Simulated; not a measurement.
Geometry relaxation of I (part 1 of 2)

The run: geometry relaxation of I (P6₃/mmc, 2 atoms in the cell). Method and program: DFT, LDA, PAW with the program's default frozen-core files, scalar-relativistic, no spin polarisation.

The structure was built on a prototype by a generator; it need not be a known phase. Its volume is 0.69 times that of the source entry. It belongs to a series of runs on one base structure; here: hcp relaxed under pressure, PAW files. Figures and captions count atoms from 1; the log counts them from 0 in places.

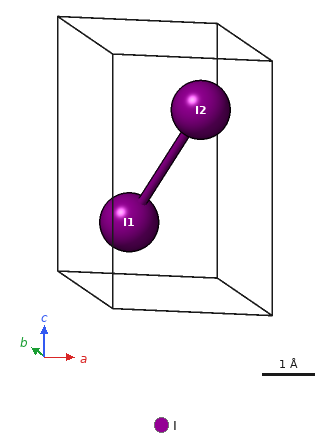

**Figure 1.** The starting structure (ball-and-stick view of the cell of the calculation, seen slightly off an axis; atoms are numbered from 1 in the order of the input). An atom can appear more than once, as a periodic image. Near neighbours in the periodic cell (some may lie outside the picture): I has 12 I at 3.11 to 3.13 Å.

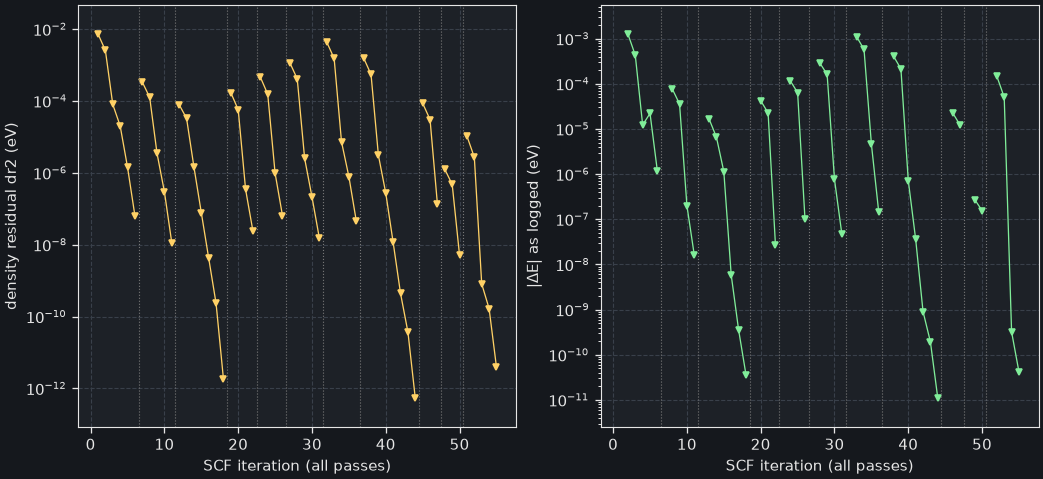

**Figure 2.** Convergence of the self-consistent field: density residual dr2 and size of the energy change against the SCF iteration. The dotted lines part the SCF passes of the relaxation: geometry steps, rejected trials and re-solves on a re-selected basis. The 11 passes take 3 to 8 iterations each, 55 in all.

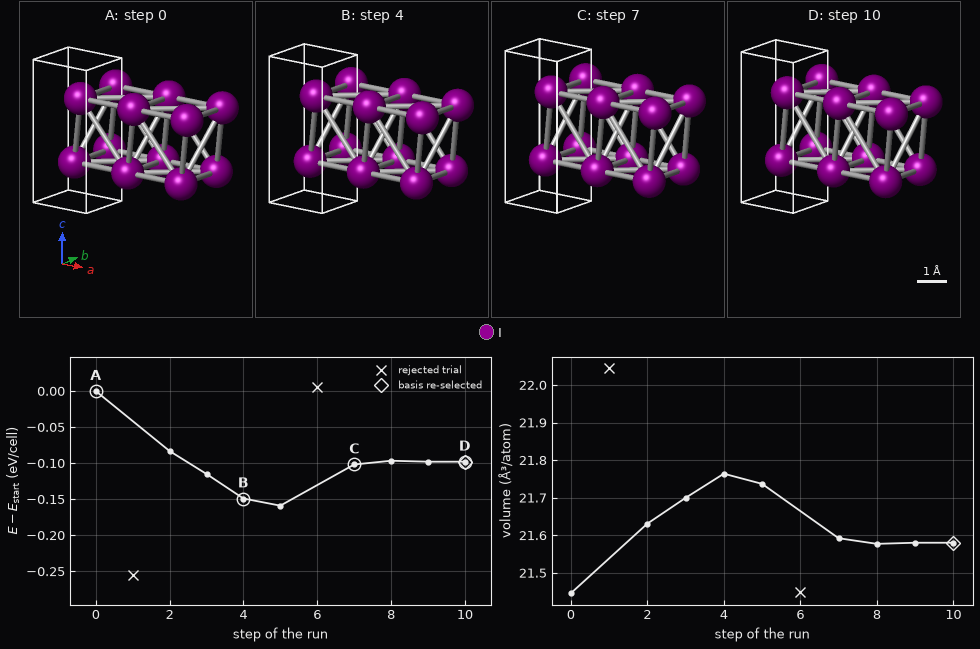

**Figure 3.** Frames of the relaxation (ball-and-stick view of the cell of the calculation, repeated 3 × 2 × 1, seen slightly off an axis) above the curves, on which the letters mark them (the first geometry is step 0 here and step 1 in the log).

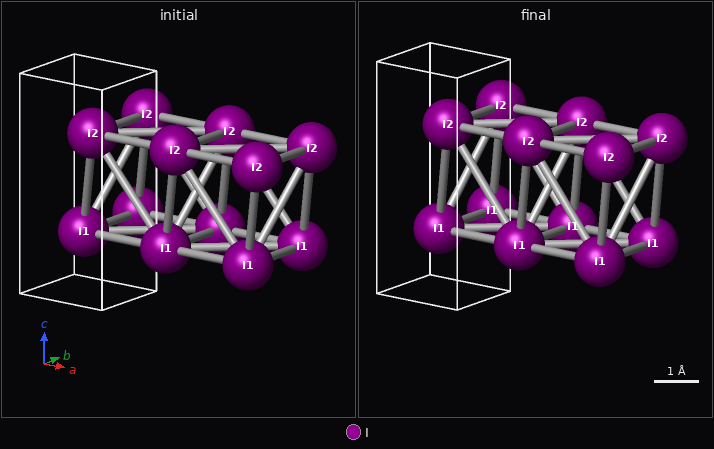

**Figure 4.** Before (left) and after (right) the relaxation, at one scale (ball-and-stick view of the cell of the calculation, repeated 3 × 2 × 1, seen slightly off an axis). The atoms keep their places relative to the cell (all moves are under 0.005 Å). The volume changes by +0.6 %, with a = b 3.127 → 3.057 Å (−2.2 %), c 5.066 → 5.334 Å (+5.3 %). Among the contacts that change: I1–I2 3.110 → 3.198 Å, I1–I1 3.127 → 3.057 Å. The space group stays P6_3/mmc (No. 194). Over 9 geometry steps the energy falls by 97.9 meV per cell of the calculation. All forces vanish by symmetry, so only the cell relaxes. Pressure: 36.26 GPa at the start and 34.99 GPa at the end. The line search rejected the trial steps at points 1, 6 (counted from 0) and went back. A last SCF at the same geometry on a re-selected plane-wave basis shifts the energy by next to nothing (0.0 meV per cell of the calculation). (Atoms are counted from 1 in the order of the input.)

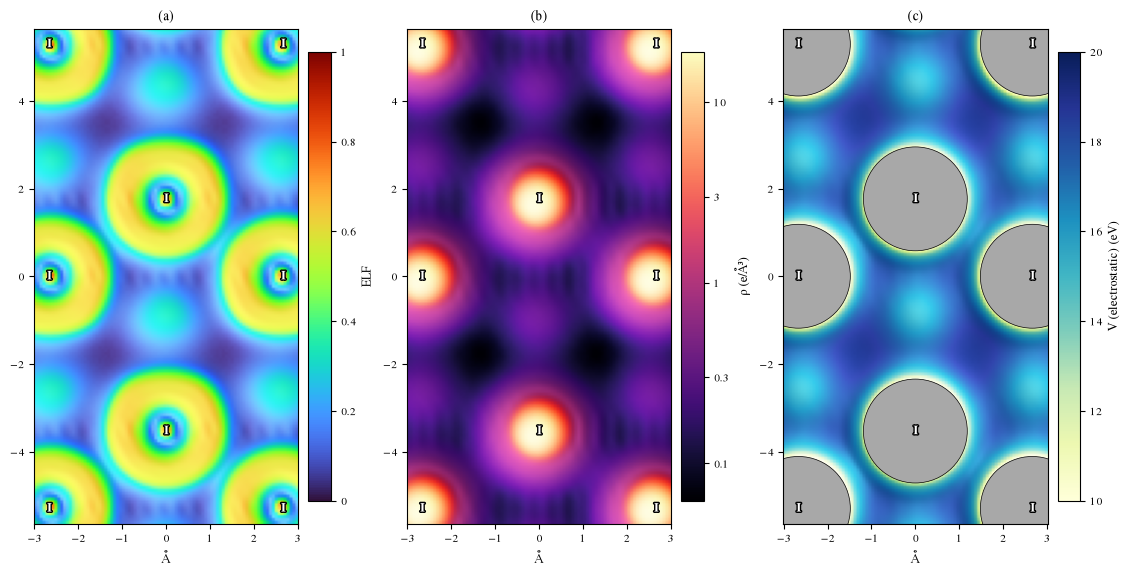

**Figure 5.** (a) electron localisation function; (b) valence charge density (pseudo); (c) electrostatic potential (local pseudopotential plus Hartree) felt by an electron on the (110) plane of the conventional cell. Grey discs, where drawn, cover atomic cores. I–I (3.20 Å): the density is about 0.22 e/Å³ at the midpoint; the ELF peaks at about 0.65 between the atoms. Away from the nuclei the density in this plane falls to 0.06 e/Å³ at its lowest. Outside the cores the potential energy rises away from the atoms and is highest about 2.2 Å from the nearest atoms; outside the discs it spans about 9 eV, and its zero is arbitrary. The fields are those of the smooth PAW valence density.

These pictures come from the run below.

## Input file
```yaml
crystal:
  lattice:
    - [3.1268573693, 0.0, 0.0]
    - [-1.5634286847, 2.7079379159, 0.0]
    - [0.0, 0.0, 5.0655089383]
  atoms:
    - { symbol: I, position: [0.3333333333, 0.6666666667, 0.25] }
    - { symbol: I, position: [0.6666666667, 0.3333333333, 0.75] }
kpoints:
  mp_grid: { grid: [14, 14, 8] }
scf:
  occupations: { method: fermi_dirac, width: 0.05 }
hamiltonian:
  xc: lda
  pseudopotentials: { kind: paw }
output:
  forces: true
  stress: true
  eigenvalues: true
  write_density: true
  write_potential: true
  elf: true
  volumetric_format: npy
relax:
  f_tol: 0.005
  max_steps: 40
  cell: { p_target: 35.0, stress_tol: 0.03 }
```

Command:
```bash
dft run input.yaml --threads 1 --pin off --max-ram 3584MiB --backend cpu --events-out ev --progress --plain --runs-dir out
```

## What the program printed
```
Engine: dft, aarch64-unknown-linux-gnu
Pseudopotentials: kind: paw
Pseudopotential: I, paw, valence charge 17, recommended cutoff 420 eV (normal), I.paw
Functional definition: SPW92
  exchange = slater_x
  correlation = pw_c
Crystal: 2 atoms, lattice volume = 42.891 Å³
Basis set: ecut = 420 eV, 833 PW (Γ)
Bands: 21, of which v1, the nominal top of the filled ones, is band 17 counted from 1 (16 counted from 0)
Symmetry: 24 space group operations
Space group: P63/mmc (ITA 194), of the structure as read, at distance tolerance 3.5e-5 Å
k-points: 120 of 1568
Non-local potential: I, projectors of the file, l = 0: 2, l = 1: 2, l = 2: 2, l = 3: 2
PAW form: soft (Blöchl's): semilocal exchange-correlation on the pseudo side does not see the compensation charge
PAW frozen core: I, regenerated for the run's functional, and the local potential with it (the file was generated under x = pbe(κ = 0.804, μ = 0.2195149727645171), c = pbe(β = 0.06672455060314922))
PAW one-centre angular grid: I, 590 points (default); XC on 64 Gauss nodes
Initial density: superposition of atomic densities (neutral atoms: chi_scale 0, normalization atom), corrected by the library's trained network
Initial wavefunctions: pseudopotential atomic-orbital guess
Functional: x = slater, c = lda
SCF iter   1: F=—  HF=-14709.434420 eV  |F-HF|=—  |Δ(HF+E_count)|=         —  Δρ=6.96e-3  dr2=7.35e-3  ethr=1.77e-3  ⟨swp⟩=6.7  Hψ=13559  notcnv=0
preconditioner: auto → Kerker (q_TF=auto, 2.625 Å⁻¹)  [metal: Δε(μ)=0.011 eV  Ē_g=12.189 eV  σ=0.050 eV  W_gap=0.06  n_scr=10 (ndim 8)  ℏωp=21.2 eV  f_vac=0.000  D(μ)=2.19/eV (n_scr^D=22)]
SCF iter   2: F=—  HF=-14709.433148 eV  |F-HF|=—  |Δ(HF+E_count)|=   1.27e-3  Δρ=3.89e-3  dr2=2.55e-3  ethr=2.16e-5  ⟨swp⟩=1.5  Hψ=3580  notcnv=0  defer=6
SCF iter   3: F=—  HF=-14709.432717 eV  |F-HF|=—  |Δ(HF+E_count)|=   4.30e-4  Δρ=4.09e-4  dr2=8.04e-5  ethr=7.50e-6  ⟨swp⟩=2.8  Hψ=4578  notcnv=0  defer=6
SCF iter   4: F=—  HF=-14709.432705 eV  |F-HF|=—  |Δ(HF+E_count)|=   1.23e-5  Δρ=2.55e-4  dr2=2.03e-5  ethr=2.37e-7  ⟨swp⟩=2.0  Hψ=4545  notcnv=0  defer=6
SCF iter   5: F=—  HF=-14709.432683 eV  |F-HF|=—  |Δ(HF+E_count)|=   2.21e-5  Δρ=6.68e-5  dr2=1.43e-6  ethr=5.96e-8  ⟨swp⟩=2.0  Hψ=4620  notcnv=0  defer=6
SCF iter   6: F=-14709.432682 eV  HF=-14709.432682 eV  |F-HF|=1.41e-8  |Δ(HF+E_count)|=   1.15e-6  Δρ=1.28e-5  dr2=6.41e-8  ethr=2.94e-10  ⟨swp⟩=8.9  Hψ=18406  notcnv=0
SCF 1 converged in 6 iterations: F = -14709.432682 eV  dr2 = 6.41e-8
  greatest PAW one-centre occupation: 1.000 electrons in one spin orbital (limit 2), on the I atom at site 1 (counted from 0), in its partial waves of l = 2
relax step   1: F+E_penalty+E_count = -14709.43268186 eV  Δ(F+E_penalty+E_count) = +0.000e0 eV  max|allowed force component| = 2.544e-17 eV/Å  Δτ_max = 0.0000 Å  P = +36.260 GPa  Ω = 42.891 Å³  (6 SCF iters, dr2 threshold 1.00e-7 eV, accepted)
Crystal: 2 atoms, lattice volume = 44.092 Å³
Basis set: ecut = 420 eV, 845 PW (Γ)
Initial density: handed on by an earlier stage of this run
Initial wavefunctions: those handed on with the density
iter 1 solved again at ethr=1.10e-6 eV; its pass at ethr=3.10e-3 eV (dr2=3.72e-4 eV) is discarded
SCF iter   1: F=—  HF=-14709.687192 eV  |F-HF|=—  |Δ(HF+E_count)|=         —  Δρ=1.00e-3  dr2=3.37e-4  ethr=1.10e-6  ⟨swp⟩=1.8  Hψ=16889  notcnv=0
preconditioner: auto → Kerker (q_TF=auto, 2.613 Å⁻¹)  [metal: Δε(μ)=0.014 eV  Ē_g=12.050 eV  σ=0.050 eV  W_gap=0.07  n_scr=22 (ndim 8)  ℏωp=20.9 eV  f_vac=0.000  D(μ)=2.30/eV (n_scr^D=22)]
SCF iter   2: F=—  HF=-14709.687114 eV  |F-HF|=—  |Δ(HF+E_count)|=   7.79e-5  Δρ=6.02e-4  dr2=1.27e-4  ethr=9.92e-7  ⟨swp⟩=1.0  Hψ=2524  notcnv=0
SCF iter   3: F=—  HF=-14709.687078 eV  |F-HF|=—  |Δ(HF+E_count)|=   3.58e-5  Δρ=8.57e-5  dr2=3.46e-6  ethr=3.73e-7  ⟨swp⟩=2.0  Hψ=3234  notcnv=0
SCF iter   4: F=—  HF=-14709.687078 eV  |F-HF|=—  |Δ(HF+E_count)|=   2.00e-7  Δρ=2.58e-5  dr2=2.95e-7  ethr=1.02e-8  ⟨swp⟩=2.0  Hψ=3326  notcnv=0
SCF iter   5: F=-14709.687078 eV  HF=-14709.687078 eV  |F-HF|=8.91e-10  |Δ(HF+E_count)|=   1.60e-8  Δρ=4.81e-6  dr2=1.12e-8  ethr=5.88e-10  ⟨swp⟩=9.6  Hψ=15690  notcnv=0
SCF 2 converged in 5 iterations: F = -14709.687078 eV  dr2 = 1.12e-8
relax step   2: F+E_penalty+E_count = -14709.68707809 eV  Δ(F+E_penalty+E_count) = -2.544e-1 eV  max|allowed force component| = 1.156e-17 eV/Å  Δτ_max = 0.0000 Å  P = +31.410 GPa  Ω = 44.092 Å³  energy of the carried Pulay correction = -4.644e-4 eV  (5 SCF iters, dr2 threshold 2.00e-7 eV, rejected (line search))
Crystal: 2 atoms, lattice volume = 43.262 Å³
iter 1 solved again at ethr=2.56e-7 eV; its pass at ethr=3.10e-3 eV (dr2=8.72e-5 eV) is discarded
SCF iter   1: F=—  HF=-14709.515866 eV  |F-HF|=—  |Δ(HF+E_count)|=         —  Δρ=4.76e-4  dr2=7.88e-5  ethr=2.56e-7  ⟨swp⟩=2.0  Hψ=16752  notcnv=0
preconditioner: auto → Kerker (q_TF=auto, 2.621 Å⁻¹)  [metal: Δε(μ)=0.028 eV  Ē_g=12.148 eV  σ=0.050 eV  W_gap=0.14  n_scr=10 (ndim 8)  ℏωp=21.1 eV  f_vac=0.000  D(μ)=2.27/eV (n_scr^D=22)]
SCF iter   2: F=—  HF=-14709.515849 eV  |F-HF|=—  |Δ(HF+E_count)|=   1.67e-5  Δρ=2.99e-4  dr2=3.30e-5  ethr=2.32e-7  ⟨swp⟩=1.1  Hψ=2534  notcnv=0
SCF iter   3: F=—  HF=-14709.515843 eV  |F-HF|=—  |Δ(HF+E_count)|=   6.56e-6  Δρ=5.36e-5  dr2=1.45e-6  ethr=9.71e-8  ⟨swp⟩=2.0  Hψ=3123  notcnv=0
SCF iter   4: F=—  HF=-14709.515842 eV  |F-HF|=—  |Δ(HF+E_count)|=   1.14e-6  Δρ=1.35e-5  dr2=7.74e-8  ethr=4.26e-9  ⟨swp⟩=2.0  Hψ=3343  notcnv=0
SCF iter   5: F=—  HF=-14709.515842 eV  |F-HF|=—  |Δ(HF+E_count)|=   5.89e-9  Δρ=2.98e-6  dr2=4.21e-9  ethr=2.28e-10  ⟨swp⟩=2.0  Hψ=3294  notcnv=0
SCF iter   6: F=—  HF=-14709.515842 eV  |F-HF|=—  |Δ(HF+E_count)|=  3.60e-10  Δρ=6.79e-7  dr2=2.31e-10  ethr=1.24e-11  ⟨swp⟩=2.2  Hψ=3247  notcnv=0
SCF iter   7: F=-14709.515842 eV  HF=-14709.515842 eV  |F-HF|=0.00e0  |Δ(HF+E_count)|=  3.64e-11  Δρ=7.07e-8  dr2=1.82e-12  ethr=1.00e-12  ⟨swp⟩=5.5  Hψ=13296  notcnv=0
SCF 3 converged in 7 iterations: F = -14709.515842 eV  dr2 = 1.82e-12
relax step   3: F+E_penalty+E_count = -14709.51584174 eV  Δ(F+E_penalty+E_count) = -8.316e-2 eV  max|allowed force component| = 5.782e-18 eV/Å  Δτ_max = 0.0000 Å  P = +34.668 GPa  Ω = 43.262 Å³  energy of the carried Pulay correction = -1.459e-4 eV  (7 SCF iters, accepted)
Crystal: 2 atoms, lattice volume = 43.399 Å³
iter 1 solved again at ethr=7.01e-7 eV; its pass at ethr=3.10e-3 eV (dr2=2.38e-4 eV) is discarded
SCF iter   1: F=—  HF=-14709.547729 eV  |F-HF|=—  |Δ(HF+E_count)|=         —  Δρ=7.29e-4  dr2=1.70e-4  ethr=7.01e-7  ⟨swp⟩=2.2  Hψ=14849  notcnv=0
preconditioner: auto → Kerker (q_TF=auto, 2.620 Å⁻¹)  [metal: Δε(μ)=0.013 eV  Ē_g=12.123 eV  σ=0.050 eV  W_gap=0.06  n_scr=10 (ndim 8)  ℏωp=21.1 eV  f_vac=0.000  D(μ)=2.32/eV (n_scr^D=22)]
SCF iter   2: F=—  HF=-14709.547687 eV  |F-HF|=—  |Δ(HF+E_count)|=   4.22e-5  Δρ=4.15e-4  dr2=5.72e-5  ethr=5.01e-7  ⟨swp⟩=1.2  Hψ=2546  notcnv=0
SCF iter   3: F=—  HF=-14709.547664 eV  |F-HF|=—  |Δ(HF+E_count)|=   2.27e-5  Δρ=2.95e-5  dr2=3.46e-7  ethr=1.68e-7  ⟨swp⟩=2.0  Hψ=3225  notcnv=0
SCF iter   4: F=-14709.547664 eV  HF=-14709.547664 eV  |F-HF|=4.75e-9  |Δ(HF+E_count)|=   2.68e-8  Δρ=8.36e-6  dr2=2.35e-8  ethr=5.88e-10  ⟨swp⟩=10.4  Hψ=16630  notcnv=0
SCF 4 converged in 4 iterations: F = -14709.547664 eV  dr2 = 2.35e-8
relax step   4: F+E_penalty+E_count = -14709.54766400 eV  Δ(F+E_penalty+E_count) = -3.182e-2 eV  max|allowed force component| = 9.252e-18 eV/Å  Δτ_max = 0.0000 Å  P = +34.060 GPa  Ω = 43.399 Å³  energy of the carried Pulay correction = -1.998e-4 eV  (4 SCF iters, dr2 threshold 2.00e-7 eV, accepted)
Crystal: 2 atoms, lattice volume = 43.528 Å³
Basis set: ecut = 420 eV, 857 PW (Γ)
iter 1 solved again at ethr=1.38e-6 eV; its pass at ethr=3.10e-3 eV (dr2=4.71e-4 eV) is discarded
SCF iter   1: F=—  HF=-14709.581851 eV  |F-HF|=—  |Δ(HF+E_count)|=         —  Δρ=1.18e-3  dr2=4.61e-4  ethr=1.38e-6  ⟨swp⟩=2.1  Hψ=15931  notcnv=0
preconditioner: auto → Kerker (q_TF=auto, 2.618 Å⁻¹)  [metal: Δε(μ)=0.008 eV  Ē_g=12.119 eV  σ=0.050 eV  W_gap=0.04  n_scr=10 (ndim 8)  ℏωp=21.1 eV  f_vac=0.000  D(μ)=2.11/eV (n_scr^D=22)]
SCF iter   2: F=—  HF=-14709.581733 eV  |F-HF|=—  |Δ(HF+E_count)|=   1.17e-4  Δρ=6.74e-4  dr2=1.55e-4  ethr=1.36e-6  ⟨swp⟩=1.0  Hψ=2524  notcnv=0
SCF iter   3: F=—  HF=-14709.581670 eV  |F-HF|=—  |Δ(HF+E_count)|=   6.39e-5  Δρ=4.78e-5  dr2=9.70e-7  ethr=4.56e-7  ⟨swp⟩=2.0  Hψ=3226  notcnv=0
SCF iter   4: F=-14709.581670 eV  HF=-14709.581670 eV  |F-HF|=2.20e-8  |Δ(HF+E_count)|=   1.02e-7  Δρ=1.44e-5  dr2=6.46e-8  ethr=5.88e-10  ⟨swp⟩=10.9  Hψ=18426  notcnv=0
SCF 5 converged in 4 iterations: F = -14709.581670 eV  dr2 = 6.46e-8
  Residual-converged pass: ⟨swp⟩=1.0  Hψ=3003  notcnv=0  max |occ|·‖R‖ = 7.1e-9 eV (tolerance 1.0e-8 eV)  dr2=6.46e-8  dr2_onsite=1.07e-8  max |Δocc| = 1.4e-10
relax step   5: F+E_penalty+E_count = -14709.58166963 eV  Δ(F+E_penalty+E_count) = -3.401e-2 eV  max|allowed force component| = 1.850e-17 eV/Å  Δτ_max = 0.0000 Å  P = +33.469 GPa  Ω = 43.528 Å³  energy of the carried Pulay correction = -2.504e-4 eV  (4 SCF iters, dr2 threshold 2.00e-7 eV, accepted)
Crystal: 2 atoms, lattice volume = 43.474 Å³
iter 1 solved again at ethr=3.72e-6 eV; its pass at ethr=3.10e-3 eV (dr2=1.26e-3 eV) is discarded
SCF iter   1: F=—  HF=-14709.592055 eV  |F-HF|=—  |Δ(HF+E_count)|=         —  Δρ=1.85e-3  dr2=1.16e-3  ethr=3.72e-6  ⟨swp⟩=1.9  Hψ=17137  notcnv=0
preconditioner: auto → Kerker (q_TF=auto, 2.619 Å⁻¹)  [metal: Δε(μ)=0.071 eV  Ē_g=12.141 eV  σ=0.050 eV  W_gap=0.32  n_scr=10 (ndim 8)  ℏωp=21.1 eV  f_vac=0.000  D(μ)=1.28/eV (n_scr^D=2)]
SCF iter   2: F=—  HF=-14709.591765 eV  |F-HF|=—  |Δ(HF+E_count)|=   2.90e-4  Δρ=1.07e-3  dr2=4.13e-4  ethr=3.41e-6  ⟨swp⟩=1.0  Hψ=2523  notcnv=0
SCF iter   3: F=—  HF=-14709.591604 eV  |F-HF|=—  |Δ(HF+E_count)|=   1.62e-4  Δρ=8.15e-5  dr2=2.53e-6  ethr=1.21e-6  ⟨swp⟩=2.0  Hψ=3313  notcnv=0
SCF iter   4: F=—  HF=-14709.591604 eV  |F-HF|=—  |Δ(HF+E_count)|=   7.61e-7  Δρ=2.24e-5  dr2=2.12e-7  ethr=5.88e-10  ⟨swp⟩=11.7  Hψ=19448  notcnv=0
SCF iter   5: F=-14709.591604 eV  HF=-14709.591604 eV  |F-HF|=1.23e-9  |Δ(HF+E_count)|=   4.66e-8  Δρ=6.37e-6  dr2=1.51e-8  ethr=5.88e-10  ⟨swp⟩=7.7  Hψ=12940  notcnv=0
SCF 6 converged in 5 iterations: F = -14709.591604 eV  dr2 = 1.51e-8
relax step   6: F+E_penalty+E_count = -14709.59160444 eV  Δ(F+E_penalty+E_count) = -9.935e-3 eV  max|allowed force component| = 1.156e-17 eV/Å  Δτ_max = 0.0000 Å  P = +33.582 GPa  Ω = 43.474 Å³  energy of the carried Pulay correction = -2.313e-4 eV  (5 SCF iters, dr2 threshold 2.00e-7 eV, accepted)
Crystal: 2 atoms, lattice volume = 42.898 Å³
Basis set: ecut = 420 eV, 823 PW (Γ)
iter 1 solved again at ethr=1.58e-5 eV; its pass at ethr=3.10e-3 eV (dr2=5.39e-3 eV) is discarded
```

The run behind this (2 atoms in its input) took 53 s on one thread of Arm Neoverse V2, with a peak memory of 0.37 GiB. The host was shared with other jobs. The program was a development build.
